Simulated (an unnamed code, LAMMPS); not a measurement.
# Glassy 68TiO2-32SiO2 (mol %) (84 atoms) in motion, part 2 of 3

Aim: follow glassy 68TiO2-32SiO2 (mol %) (84 atoms) for a short time with forces from DFT, then look at structure and electrons in the last frame.

unnamed code; Kohn-Sham DFT, PBE, PAW (set soft_2), plane waves.

The cell: 19 Ti, 9 Si and 56 O. The quench rate of 10 K/ps is many orders above laboratory rates. The network of bonds at the start is that of the classical potential that made the cell. Only the Γ point is sampled, in a cell whose shortest periodic width is 10 Å.

So far. Step 3 (Single point at the start): Neighbours are counted within 2.64 Å (O-Ti), 2.16 Å (O-Si).

**4. Dynamics at 400 K**

A Nosé–Hoover thermostat steers the temperature while disturbing the dynamics little. The time step is 1.0 fs.

input.yaml

```yaml
crystal:
  lattice:
    - [10.32186, 0.0, 0.0]
    - [0.0, 10.32186, 0.0]
    - [0.0, 0.0, 10.32186]
  atoms:
    [... the 84 atom lines of step 3 ...]
kpoints:
  mp_grid: { grid: [1, 1, 1] }
hamiltonian:
  xc: pbe
scf:
  occupations: { method: fixed }
output:
  forces: true
md:
  timestep: 1.0
  n_steps: 314
  ensemble: nvt_nose_hoover
  temperature: 400
  initial_velocities: maxwell_boltzmann
  seed: 1303
```

Run with:

```
$ dft run input.yaml --threads 4 --pin off --max-ram 8192MiB --backend cpu --events-out ev --progress --plain --runs-dir out
```

Numbers of over 12 decimals in the logs are rounded to 6 here.

The log of the run:

```text
Warning: md: disabling space-group detection — thermal motion breaks the input geometry's symmetry, so no spatial operation reduces the k-mesh or symmetrises the density; time reversal is kept, so that k and −k are solved as one point where they differ and the mesh holds both, and exact exchange and, on two spinor components, a DFT+U term hold to it where the run has them: [...]
[...]
Crystal: 84 atoms, lattice volume = 1099.699 Å³
Basis set: ecut = 420 eV, 21559 PW (Γ), exchange–correlation on 144×144×144 points (8 copies of the dense FFT grid, shifted against one another)
Bands: 384, of which v1, the nominal top of the filled ones, is band 300 counted from 1 (299 counted from 0)
Symmetry: 1 space group operations
k-points: 1
[...]
SCF iter   1: F=—  HF=-85087.862020 eV  |F-HF|=—  |Δ(HF+E_count)|=         —  Δρ=4.09e-3  dr2=1.97e-1  ethr=1.77e-3  ⟨swp⟩=5.0  Hψ=1167  notcnv=0  defer=79
[...]
SCF iter  12: F=-85087.850430 eV  HF=-85087.850430 eV  |F-HF|=3.36e-9  |Δ(HF+E_count)|=   5.45e-8  Δρ=1.61e-6  dr2=3.42e-8  ethr=1.40e-11  ⟨swp⟩=4.0  Hψ=1131  notcnv=0
SCF 1 converged in 12 iterations: F = -85087.850430 eV  dr2 = 3.42e-8
[...]
md step     0: t =     0.00 fs  T =   400.0 K  F+E_penalty+E_count = -85087.85042979 eV  E_kin = 4.291432 eV  conserved = -85083.55899782 eV  (12 SCF iters)
[...]
md step     1: t =     1.00 fs  T =   402.7 K  F+E_penalty+E_count = -85087.87959946 eV  E_kin = 4.320675 eV  conserved = -85083.55892356 eV  (10 SCF iters)
[...]
md step     2: t =     2.00 fs  T =   410.8 K  F+E_penalty+E_count = -85087.96695094 eV  E_kin = 4.407768 eV  conserved = -85083.55917385 eV  (10 SCF iters)
md step     3: t =     3.00 fs  T =   424.0 K  F+E_penalty+E_count = -85088.10834417 eV  E_kin = 4.548548 eV  conserved = -85083.55975309 eV  (10 SCF iters)
md step     4: t =     4.00 fs  T =   441.2 K  F+E_penalty+E_count = -85088.29440903 eV  E_kin = 4.733649 eV  conserved = -85083.56062478 eV  (10 SCF iters)
md step     5: t =     5.00 fs  T =   461.3 K  F+E_penalty+E_count = -85088.51111873 eV  E_kin = 4.949072 eV  conserved = -85083.56171311 eV  (5 SCF iters)
md step     6: t =     6.00 fs  T =   482.6 K  F+E_penalty+E_count = -85088.74098422 eV  E_kin = 5.177374 eV  conserved = -85083.56291486 eV  (4 SCF iters)
md step     7: t =     7.00 fs  T =   503.3 K  F+E_penalty+E_count = -85088.96475458 eV  E_kin = 5.399358 eV  conserved = -85083.56410326 eV  (4 SCF iters)
md step     8: t =     8.00 fs  T =   521.6 K  F+E_penalty+E_count = -85089.16343984 eV  E_kin = 5.596098 eV  conserved = -85083.56514392 eV  (5 SCF iters)
md step     9: t =     9.00 fs  T =   536.0 K  F+E_penalty+E_count = -85089.32039792 eV  E_kin = 5.751001 eV  conserved = -85083.56592171 eV  (4 SCF iters)
md step    10: t =    10.00 fs  T =   545.4 K  F+E_penalty+E_count = -85089.42320271 eV  E_kin = 5.851677 eV  conserved = -85083.56634975 eV  (11 SCF iters)
md step    11: t =    11.00 fs  T =   549.1 K  F+E_penalty+E_count = -85089.46504245 eV  E_kin = 5.891336 eV  conserved = -85083.56638275 eV  (5 SCF iters)
md step    12: t =    12.00 fs  T =   547.1 K  F+E_penalty+E_count = -85089.44547183 eV  E_kin = 5.869535 eV  conserved = -85083.56602463 eV  (4 SCF iters)
md step    13: t =    13.00 fs  T =   539.9 K  F+E_penalty+E_count = -85089.37043314 eV  E_kin = 5.792210 eV  conserved = -85083.56531433 eV  (5 SCF iters)
md step    14: t =    14.00 fs  T =   528.6 K  F+E_penalty+E_count = -85089.25154516 eV  E_kin = 5.670953 eV  conserved = -85083.56433424 eV  (4 SCF iters)
md step    15: t =    15.00 fs  T =   514.7 K  F+E_penalty+E_count = -85089.10468991 eV  E_kin = 5.521586 eV  conserved = -85083.56321297 eV  (4 SCF iters)
md step    16: t =    16.00 fs  T =   499.8 K  F+E_penalty+E_count = -85088.94797795 eV  E_kin = 5.362131 eV  conserved = -85083.56210591 eV  (5 SCF iters)
md step    17: t =    17.00 fs  T =   485.6 K  F+E_penalty+E_count = -85088.79922841 eV  E_kin = 5.210293 eV  conserved = -85083.56118558 eV  (3 SCF iters)
md step    18: t =    18.00 fs  T =   473.6 K  F+E_penalty+E_count = -85088.67325399 eV  E_kin = 5.080764 eV  conserved = -85083.56060903 eV  (4 SCF iters)
md step    19: t =    19.00 fs  T =   464.4 K  F+E_penalty+E_count = -85088.57941972 eV  E_kin = 4.982827 eV  conserved = -85083.56048065 eV  (3 SCF iters)
md step    20: t =    20.00 fs  T =   458.5 K  F+E_penalty+E_count = -85088.52008562 eV  E_kin = 4.918833 eV  conserved = -85083.56080849 eV  (11 SCF iters)
md step    21: t =    21.00 fs  T =   455.2 K  F+E_penalty+E_count = -85088.49047744 eV  E_kin = 4.884100 eV  conserved = -85083.56149284 eV  (5 SCF iters)
md step    22: t =    22.00 fs  T =   453.8 K  F+E_penalty+E_count = -85088.48021031 eV  E_kin = 4.868409 eV  conserved = -85083.56235566 eV  (4 SCF iters)
md step    23: t =    23.00 fs  T =   452.9 K  F+E_penalty+E_count = -85088.47620270 eV  E_kin = 4.858906 eV  conserved = -85083.56316281 eV  (4 SCF iters)
[...]
md step   307: t =   307.00 fs  T =   396.3 K  F+E_penalty+E_count = -85089.85334756 eV  E_kin = 4.251277 eV  conserved = -85083.56550777 eV  (4 SCF iters)
md step   308: t =   308.00 fs  T =   386.6 K  F+E_penalty+E_count = -85089.75289681 eV  E_kin = 4.147371 eV  conserved = -85083.56514402 eV  (3 SCF iters)
md step   309: t =   309.00 fs  T =   377.0 K  F+E_penalty+E_count = -85089.65315289 eV  E_kin = 4.044331 eV  conserved = -85083.56474516 eV  (4 SCF iters)
md step   310: t =   310.00 fs  T =   368.1 K  F+E_penalty+E_count = -85089.56113293 eV  E_kin = 3.949167 eV  conserved = -85083.56433237 eV  (10 SCF iters)
md step   311: t =   311.00 fs  T =   360.6 K  F+E_penalty+E_count = -85089.48395820 eV  E_kin = 3.868964 eV  conserved = -85083.56394525 eV  (5 SCF iters)
md step   312: t =   312.00 fs  T =   355.1 K  F+E_penalty+E_count = -85089.42821206 eV  E_kin = 3.810246 eV  conserved = -85083.56364011 eV  (4 SCF iters)
md step   313: t =   313.00 fs  T =   352.2 K  F+E_penalty+E_count = -85089.39907573 eV  E_kin = 3.778120 eV  conserved = -85083.56347728 eV  (4 SCF iters)
[...]
md step   314: t =   314.00 fs  T =   351.9 K  F+E_penalty+E_count = -85089.39938234 eV  E_kin = 3.775350 eV  conserved = -85083.56350601 eV  (10 SCF iters)
SCF converged after 10 iterations
Free energy (F): -85089.399382 eV
[...]
Internal energy: -85089.399382 eV  (E = F + TS)
E sigma→0 (E₀):  -85089.399382 eV
Fermi energy:    4.824886 eV
[...]
--- Forces (eV/Å), atoms counted from 1 ---
  atom   1  Ti     1.83907974     0.59093994     0.08246856
  atom   2  Ti     0.24656029     1.68752103     0.79233498
  atom   3  Ti    -1.52709211     2.32104549     0.45678855
  atom   4  Ti    -3.21572657     0.41947513     0.44806585
  atom   5  Ti    -1.19055396    -2.09720319    -0.61848945
  atom   6  Ti    -0.10913278     1.01308044     0.49021114
  atom   7  Ti    -2.50497678     2.06416087     0.21459880
  atom   8  Ti     1.17874321     0.53054124    -0.49237258
  atom   9  Ti    -0.68311152     0.64799052     1.28038725
  atom  10  Ti    -0.66064769     0.68039481    -0.77988710
  atom  11  Ti     0.70229795     1.01994952    -0.01909303
  atom  12  Ti    -0.42762377    -1.13101551     1.27271428
  atom  13  Ti    -0.26293364    -0.00183097    -1.18215932
  atom  14  Ti    -0.79010122     1.33979977     2.02538956
[...]
atom  83  O      0.51670823    -0.19244463     0.60381679
  atom  84  O      1.13356336    -0.86834364    -0.89709092
  max |Σ_I F_I| component: 4.19e-5 eV/Å
--- MD trajectory: 314 steps, t = 0.0 → 314.0 fs ---
  final state: T = 351.9 K   F+E_penalty+E_count = -85089.39938234 eV   E_kin = 3.775350 eV
  conserved energy: peak-to-peak 7.718e-3 eV (9.188e-5 eV/atom) over 314.0 fs
```

Elapsed: 33 min, on 4 threads of Arm Neoverse V2, shared host; peak memory 1.5 GiB.

The program notes that it switched symmetry off.

The trajectory, sampled:

```
time (fs)  T (K)  potential (meV/atom)  conserved (meV/atom)
      0.0    400                   0.0                  0.00
     21.0    455                  -7.6                 -0.03
     42.0    501                 -15.0                 -0.07
     63.0    448                 -10.6                 -0.04
     84.0    466                 -16.0                 -0.06
    105.0    449                 -16.6                 -0.06
    126.0    404                 -13.4                 -0.04
    147.0    369                 -10.8                 -0.04
    167.0    442                 -21.5                 -0.07
    188.0    460                 -25.2                 -0.08
    209.0    433                 -23.0                 -0.07
    230.0    408                 -21.2                 -0.07
    251.0    413                 -23.3                 -0.08
    272.0    413                 -24.4                 -0.08
    293.0    383                 -21.6                 -0.07
    314.0    352                 -18.4                 -0.05
```

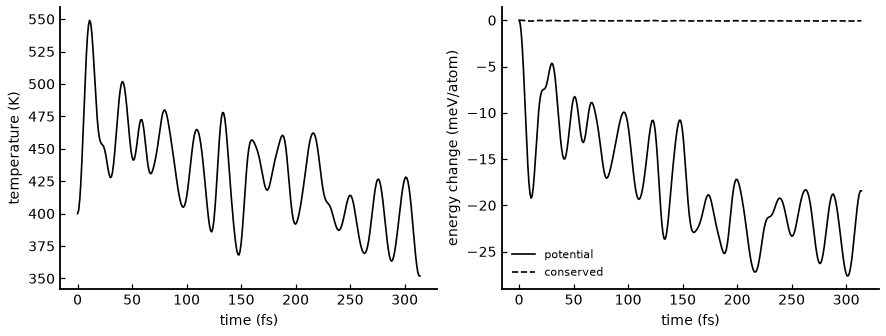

Temperature and energies against time.

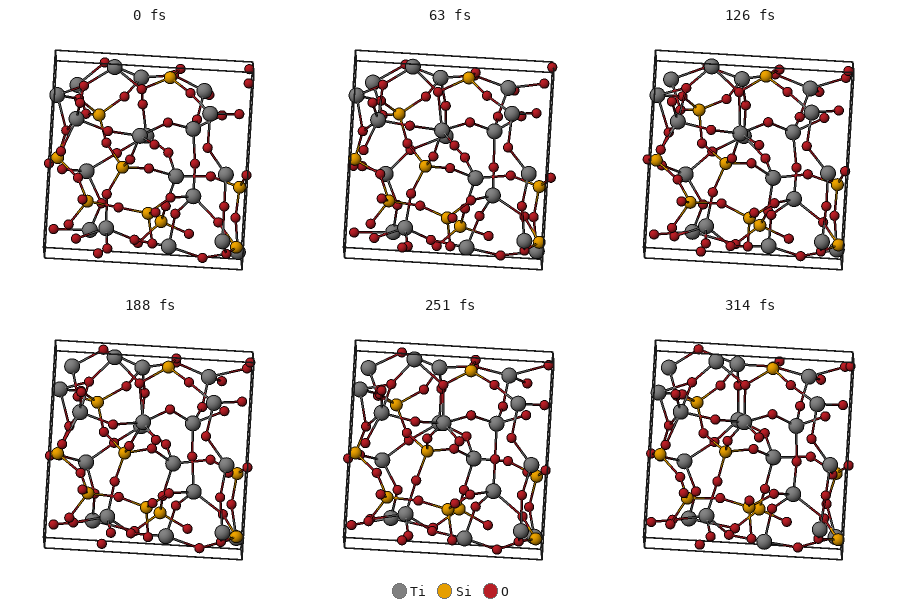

6 frames of the run. Bonds to atoms that aren't drawn are left out.

Mean square displacement from the first frame to the last: Ti 0.15 Å², Si 0.10 Å², O 0.19 Å².

Mean square displacement against time lag:

```
time lag (fs)   O (Å²)  Si (Å²)  Ti (Å²)
          1.0   6.4e-5   4.5e-5   2.3e-5
          7.0  0.00302  0.00209  0.00109
         20.0   0.0190   0.0115  0.00767
         27.0   0.0285   0.0152   0.0123
         40.0   0.0442   0.0186   0.0204
         46.0   0.0507   0.0203   0.0238
         53.0   0.0576   0.0232   0.0275
         66.0   0.0680   0.0309   0.0341
         72.0   0.0721   0.0344   0.0371
         85.0   0.0802   0.0397   0.0435
         92.0   0.0847   0.0420   0.0469
        105.0   0.0945   0.0483   0.0531
        111.0   0.0996   0.0523   0.0561
        118.0    0.106   0.0571   0.0595
        131.0    0.117   0.0640   0.0654
        137.0    0.122   0.0664   0.0681
        150.0    0.130   0.0725   0.0740
        157.0    0.135   0.0771   0.0776
```

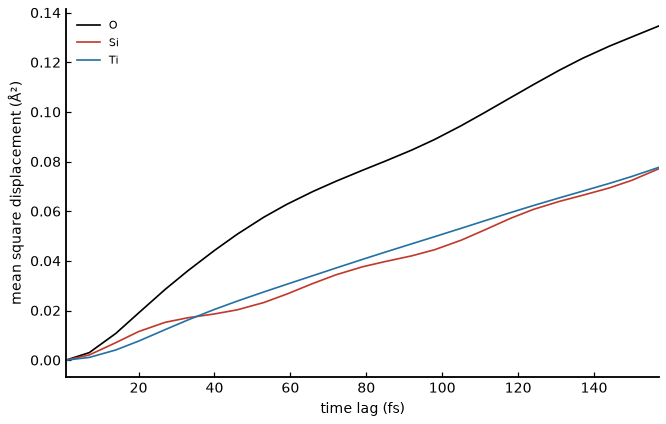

Mean square displacement against time lag.

Over the second half of 314 fs the temperature averages 413 K, falling from about 441 to 393 K (means over the first and last quarter of that half). The conserved energy stays within 0.092 meV/atom, peak to peak. From first frame to last O has the largest mean square displacement, 0.19 Å² at the end; the farthest move is 0.71 Å. The count of bonds goes from 128 in the first frame to 132 in the last, by one set of cutoffs: 1 pairs passed out of them and 5 came within. The run spans 0.31 ps, too short for its means to be equilibrium values.

**5. Local order late in the run**

The g(r) is a mean over the second half; what follows it is taken at the last frame.

Bonds before and after, by the cutoffs listed below:

```
pair  bonds before  bonds after  mean before (Å)  mean after (Å)  spread before (Å)  spread after (Å)
O-Ti            92           96            1.935           1.960              0.246             0.211
O-Si            36           36            1.636           1.656              0.055             0.045
```

Density 3.11 g/cm³, 13.09 Å³ an atom.

Mean of 14 frames. g(r), total and by pair (bins of 0.2 Å):

```
r (Å)  total   O-O  O-Ti   O-Si  Ti-Ti  Ti-Si  Si-Si
 1.50   0.19  0.00  0.00   1.36   0.00   0.00   0.00
 1.70   2.10  0.00  2.17  10.13   0.00   0.00   0.00
 1.90   1.82  0.00  6.06   0.00   0.00   0.00   0.00
 2.10   0.43  0.00  1.43   0.00   0.00   0.00   0.00
 2.30   0.19  0.07  0.52   0.01   0.00   0.00   0.00
 2.50   0.53  0.99  0.26   0.05   0.00   0.00   0.00
 2.70   1.35  2.92  0.11   0.10   0.00   0.00   0.00
 2.90   1.12  2.30  0.09   0.14   0.40   0.40   0.99
 3.10   0.94  1.48  0.25   0.44   0.96   0.85   4.09
 3.30   0.90  0.90  0.41   0.74   1.51   3.31   2.58
 3.50   0.92  0.67  0.74   1.00   2.73   2.42   0.00
 3.70   1.04  0.72  1.16   1.41   2.82   0.52   0.00
 3.90   1.14  0.78  1.36   1.91   1.06   0.81   0.86
 4.10   1.07  0.65  1.56   1.72   0.48   0.73   0.60
 4.30   1.23  0.73  1.89   1.69   0.36   1.04   1.33
 4.50   1.17  0.78  1.76   1.21   0.82   1.44   1.38
 4.70   0.92  0.87  1.02   0.79   0.90   1.24   0.77
 4.90   0.96  1.08  0.84   0.64   1.01   1.47   0.78
 5.10   1.03  1.36  0.67   0.71   0.95   1.31   1.16
```

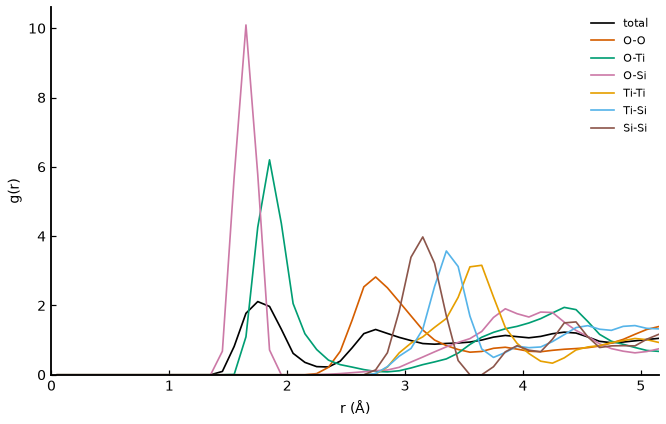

Pair distribution functions, lightly smoothed.

Bonds by pair of elements; cutoffs follow the first minimum of g(r), held within bounds set by covalent radii, and pairs that aren't listed don't count as bonded:

```
pair A-B  cutoff (Å)  bonds  mean length (Å)  spread (Å)  shortest (Å)  B about A  A about B
    O-Ti        2.83     96             1.96       0.211          1.71       1.71       5.05
    O-Si        2.12     36             1.66       0.045          1.53      0.643          4
```

How many atoms have how many bonded neighbours:

```
element  mean   2   3  4  5  6
      O  2.36  36  20  0  0  0
     Si     4   0   0  9  0  0
     Ti  5.05   0   0  6  6  7
```

Bond angles (no mean is given where the spread exceeds 20°):

```
  angle  count  mean (°)  spread (°)
 O-Ti-O    201         -           -
Ti-O-Ti     56         -           -
 O-Si-O     54       109           7
Si-O-Ti     33         -           -
Si-O-Si      7       143        11.8
```

Oxygen atoms by the number of network formers (Si, P, Ge, B, Al, As, Ga) bound to them:

```
network formers bound to O  O atoms  per cent
                         0       27      48.2
                         1       22      39.3
                         2        7      12.5
```

Network units: each former by its oxygen neighbours and how many of them bridge to another former:

```
former  O neighbours  bridging O  atoms
    Si             4           1      6
    Si             4           2      1
    Si             4           3      2
```

Bond length by coordination (bonds to H left out):

```
element  coordination  atoms  mean bond length (Å)
      O             2     36                  1.77
      O             3     20                  2.01
     Ti             4      6                  1.84
     Ti             5      6                  1.95
     Ti             6      7                  2.03
```

Rings of the network by King's shortest-path rule, up to 12 atoms, one path for each pair of neighbours; H, halogens, alkali and alkaline-earth atoms are left out, and the last column divides by all other atoms, bonded or not:

```
ring size (atoms)  rings  per network atom
                4     13             0.155
                6     14             0.167
                8     46             0.548
               10     46             0.548
               12     25             0.298
```

First main peaks of g(r), for some of the pairs, lie near 2.7 Å (O-O), 1.9 Å (O-Ti), 1.6 Å (O-Si), 3.6 Å (Ti-Ti), 3.4 Å (Ti-Si) and 3.1 Å (Si-Si). Counting bonds as in the table, 64 % of O atoms have 2, all Si atoms have 4 and 37 % of Ti atoms have 6 bonded neighbours. Counting bonds to Si alone, not to Ti, 12 % of the oxygens join two of these atoms and 39 % one; 48 % join none. The commonest Si unit has 4 oxygens, 1 of them shared with other formers (6 of 9 atoms). Rings of 8 and 10 atoms are the most common (32 % each of those counted); sizes run from 4 to 12, where the search stops.

(Continued in part 3 of 3.)

[Logs are printed without paths, hosts, clocks, repeated set-up lines and the standing remarks that a program may print on its own settings, such as how far it seeks lower states.]

[Hosts, paths, dates, database ids (printed as entryN), source tags and the programs' standing remarks are cut or masked in the printed files.]
